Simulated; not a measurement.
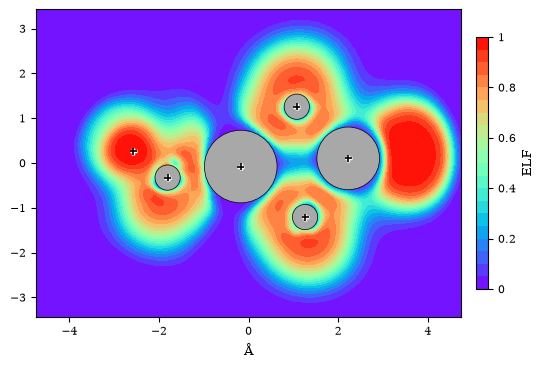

The electron localisation function on a plane through atoms (crosses mark nuclei in the plane; grey discs cover the cores).

These are results of isolated molecule in a Gaussian basis; Kohn-Sham density functional theory, functional PBE0, not measurements.

Candidates:
A. CH₃B
B. C₃H₉GaO
C. AlHO₃Si (charge +1, doublet)

Which system is this?

Candidate C: AlHO₃Si on the molecular plane, which holds Al, O, Si and H. Si–O (1.63 Å): the ELF peaks at about 0.85 between the atoms (a polar covalent bond). Al–O (1.65 Å): the ELF peaks at about 0.85 in the valence shell of O, 0.6 Å from its nucleus, and is about 0.45 at the midpoint.

Timing: 3 timed runs behind this took 2.2 to 21 s of wall time each, on 1 to 2 threads of Intel Xeon 6975P-C (Granite Rapids) or Intel Xeon Platinum 8259CL (Skylake/Cascade Lake). Shared hosts; development build.
